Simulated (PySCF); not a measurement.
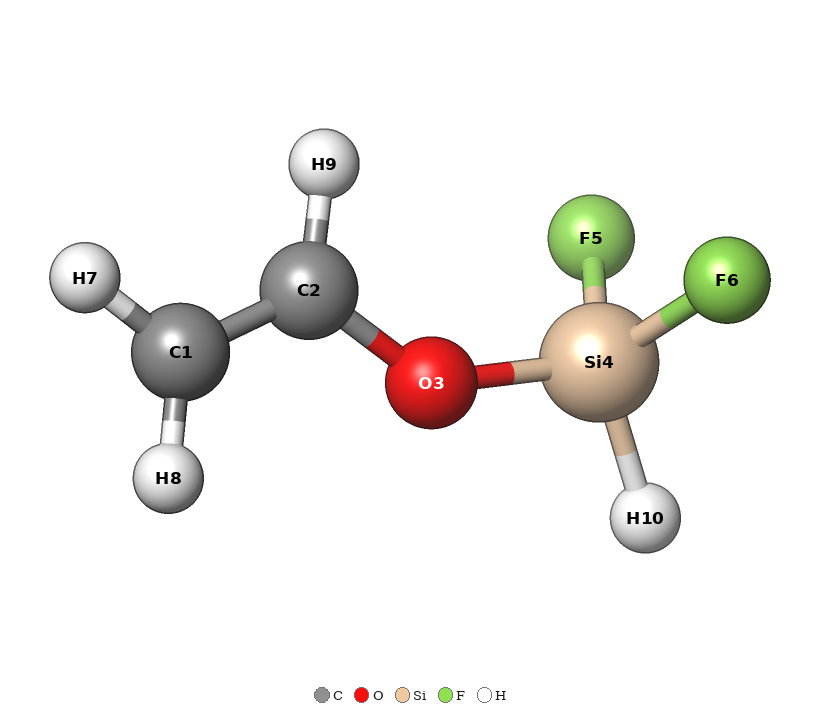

Geometry: an image of a reaction path computed with GFN2-xTB, not a minimum. Electric field gradients from the ground-state density, B3LYP/pcJ-1 (PySCF 2.14.0), non-relativistic apart from any core potentials.

Give the largest field-gradient component, the quadrupole coupling constant and the asymmetry for 17O at O3 (Q = −25.6 mb), 2H at H7 (Q = 2.86 mb), 2H at H8 (Q = 2.86 mb), 2H at H9 (Q = 2.86 mb), 2H at H10 (Q = 2.86 mb).

```csv
atom,V_zz (a.u.),e²qQ/h (MHz),η
O3,1.582,−9.52,0.04
H7,0.333,0.224,0.08
H8,0.329,0.221,0.07
H9,0.305,0.205,0.13
H10,0.174,0.117,0.01
```

Time and hardware: the B3LYP/pcJ-1 indirect spin-spin coupling run behind this (10 atoms in its input) needed 62 s on one thread (processor not recorded).
